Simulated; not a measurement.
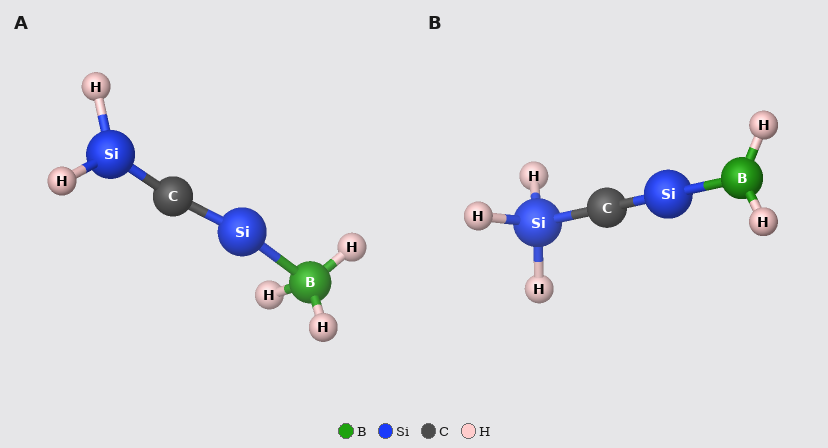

2 stationary structures of one formula. Geometries: PBE0-D4/def2-TZVP. Electronic energies: RHF-CCSD(T) (frozen core)/def2-TZVPP, without zero-point energy. No frequency run is at hand to confirm each as a minimum. Each is one conformer, not always the lowest.

> Which is lowest in energy, and by how much?

A is lowest; B lies 3.8 kcal/mol above it.

Give E(B) − E(A) in kcal/mol at these levels too: r2SCAN-D4/def2-TZVPP; RHF-CCSD(T) (frozen core)/def2-TZVPP; PBE0-D4/def2-TZVP; PBE-D4/def2-TZVPP; ωB97M-V/def2-TZVPP; B3LYP-D4/def2-TZVPP; PBE0-D4/def2-TZVPP.

| level | E(B) − E(A) (kcal/mol) |
| --- | --- |
| r2SCAN-D4/def2-TZVPP | +9.7 |
| RHF-CCSD(T) (frozen core)/def2-TZVPP | +3.8 |
| PBE0-D4/def2-TZVP | +11.7 |
| PBE-D4/def2-TZVPP | +11.7 |
| ωB97M-V/def2-TZVPP | +12.9 |
| B3LYP-D4/def2-TZVPP | +9.4 |
| PBE0-D4/def2-TZVPP | +11.8 |

Time and hardware: 14 timed runs behind this (inputs of 9 atoms) took 2.1 to 60 s of wall time each (median 4.4 s), on 2 threads of Arm Neoverse V2. The hosts were shared with other jobs. The program was a development build.
